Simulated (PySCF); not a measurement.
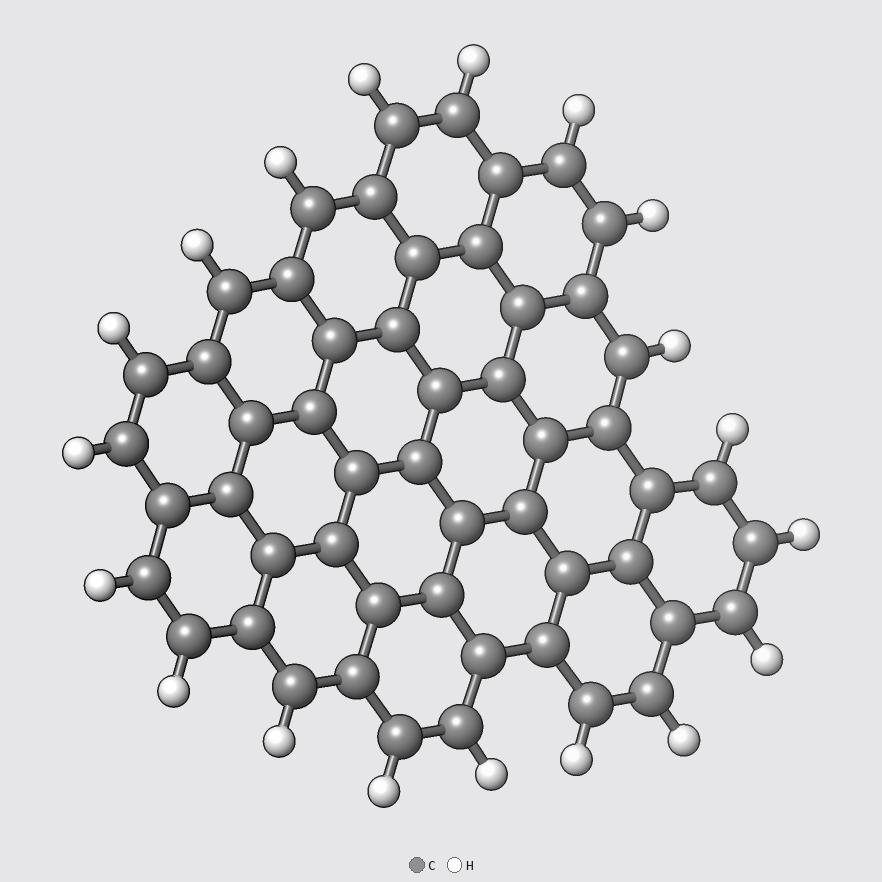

The species is neutral and a spin doublet. The computed structure is the end point of a GFN2-xTB optimisation. No frequency run is at hand to confirm it as a minimum. Properties computed with PBE/6-31G*, gas phase (PySCF 2.14.0).

Predict the main results.

The species is C53H19 (`[CH]1c2ccc3ccc4cc5ccc6c7ccc8cccc9c%10cc%11ccc%12ccc%13cc1c1c%14c2c3c4c2c5c6c3c(c7c89)c%10c4c%11c%12c%13c1c4c3c%142`).
- dipole moment: 0.15 D
- ⟨S²⟩ of the determinant: 0.763

Time and hardware: the PySCF run behind this (72 atoms in its input) took 2.7 min on 4 threads of Arm Neoverse V2, with a peak memory of 3.5 GiB. The host was shared with other jobs, which can slow a run.
